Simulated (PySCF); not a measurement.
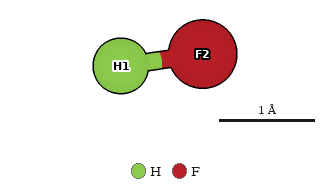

Figure 1. The structure (ball-and-stick view, seen at a tilt; atoms are numbered from 1 in the order of the input). Bond lengths as drawn: F–H 0.92 Å.

Run report: HF, frequency calculation

The run: frequency calculation of HF. Method and program: RKS PBE0-D4/def2-TZVP, density fitting (PySCF 2.14.0).

The geometry comes from this level: PBE0-D4/def2-TZVP.

### Input
```python
import json, numpy as np
from pyscf import gto, scf, dft, mp, cc
EV, BOHR = 27.211386245988, 0.529177210903
mol = gto.M(atom="""
H 1.456785 0.422229 1.462111
F 1.201521 1.266129 1.725404
""", basis="def2-tzvp", charge=0, spin=0, max_memory=8670, verbose=0)
def mean_field(mol, dm=None):
    mf = dft.RKS(mol, xc="pbe0").density_fit()
    mf.conv_tol = 1e-9; mf.grids.level = 4
    mf.kernel(dm0=dm)
    if not mf.converged: mf = mf.newton().run(mf.mo_coeff, mf.mo_occ)
    assert mf.converged
    return mf
def d4(mol):
    from pyscf.dispersion.dftd4 import DFTD4Dispersion
    real = gto.M(atom=[(mol.atom_pure_symbol(i), mol.atom_coord(i)) for i in range(2)], unit='B', charge=mol.charge, spin=None, basis='def2-svp', verbose=0)
    r = DFTD4Dispersion(real, xc="pbe0", atm=True).get_dispersion(grad=True); return r["energy"], r["gradient"]
def energy_and_gradient(mol, dm=None):
    mf = mean_field(mol, dm); e, g = d4(mol)
    return mf, (mf.e_tot + e) * EV, (mf.nuc_grad_method().kernel()[:2] + g) * EV / BOHR
out = {}
from pyscf.hessian import thermo
mf = mean_field(mol); n = mol.natm; h = mf.Hessian().kernel(); x0 = mol.atom_coords()
for i in range(n):
    for a in range(3):
        g = []
        for s in (1, -1):
            x = x0.copy(); x[i, a] += s * 0.005; g.append(d4(mol.set_geom_(x, unit='B', inplace=False))[1])
        h[i, :, a, :] += (g[0] - g[1]) / 0.01
for i in range(n): h[i, i] -= h[i].sum(0)  # translational sum rule: the analytic Hessian lacks the grid's response
w = thermo.harmonic_analysis(mol, h, imaginary_freq=False)['freq_wavenumber']; r = w[w > 0] * 1.239842e-4; T = [298.15, 498.15, 698.15, 898.15]
print("Vibrations: " + " ".join(f"{a:.2f}" for a in w) + f" cm⁻¹, zero-point energy {r.sum() / 2:.6f} eV")
A = [r.sum() / 2 + 8.617333e-5 * t * np.log(1 - np.exp(-r / 8.617333e-5 / t)).sum() for t in T]
out.update(energy=(mf.e_tot + d4(mol)[0]) * EV, converged=True, hessian=(h.transpose(0, 2, 1, 3).reshape(3 * n, -1) * EV / BOHR**2).round(5).tolist(), temperatures=T, free_energy=A)
out['s2'] = mf.spin_square()[0]; out['nelec'] = mol.nelec
print(f"Total energy {out['energy']:.6f} eV, <S^2> {out['s2']:.4f}")
json.dump(out, open("out.json", "w"), default=float)
```

Hardware: 4 threads of AMD EPYC, 23 GiB of memory available, shared host.

Launch command:
```bash
OMP_NUM_THREADS=4 python run.py
```

### What the program printed
```
Vibrations: 4150.80 cm⁻¹, zero-point energy 0.257317 eV
Total energy -2731.803862 eV, <S^2> 0.0000
```

### Summary

| quantity | value |
| --- | --- |
| outcome | converged |
| total energy | −2731.8039 eV |
| wall time | 2.9 s (CPU time 7.8 s) |
| peak memory | 0.42 GiB |
